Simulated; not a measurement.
# Bands of honeycomb PN monolayer along high-symmetry lines

Honeycomb PN monolayer, with a = 2.716 Å in the plane. These bands were calculated with the PBE functional (a plane-wave cutoff of 420 eV and 18 × 18 × 1 k-points). Zero is the top of the valence band.

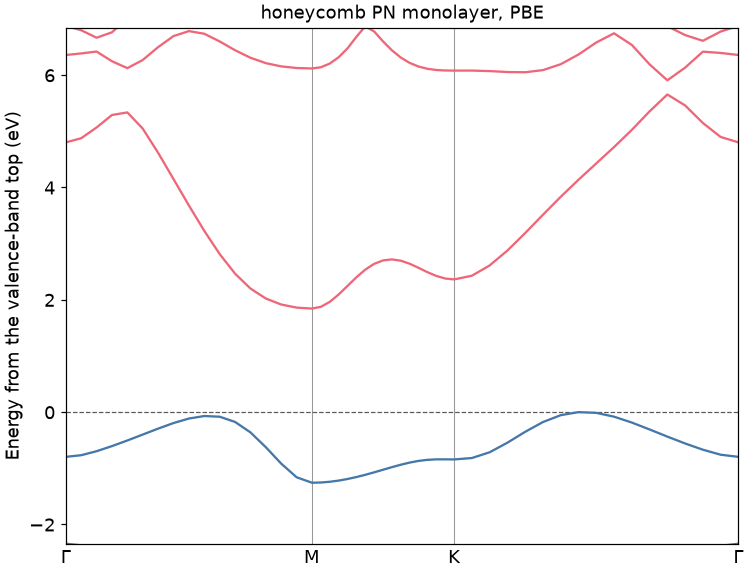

Along this path the valence-band top lies between K and Γ (about 44 % of the way from K) and the conduction-band bottom at M. That makes an indirect gap of 1.84 eV. Vertical transitions start at 2.56 eV, between M and Γ (about 25 % of the way from M). The uppermost valence band stands alone and spans 1.3 eV. Gaps from PBE tend to fall short of measured ones, often by a third or more.

```
point  highest filled (eV)  lowest empty (eV)  difference (eV)
    Γ                −0.80               4.80             5.60
    M                −1.26               1.84             3.10
    K                −0.84               2.36             3.21
```

Run time: 5.5 s on 2 threads of Arm Neoverse V2, shared host (SCF, bands and DOS, PBE-D3(BJ), PN, 2 atoms, k-mesh 18×18×1, cutoff 420 eV).
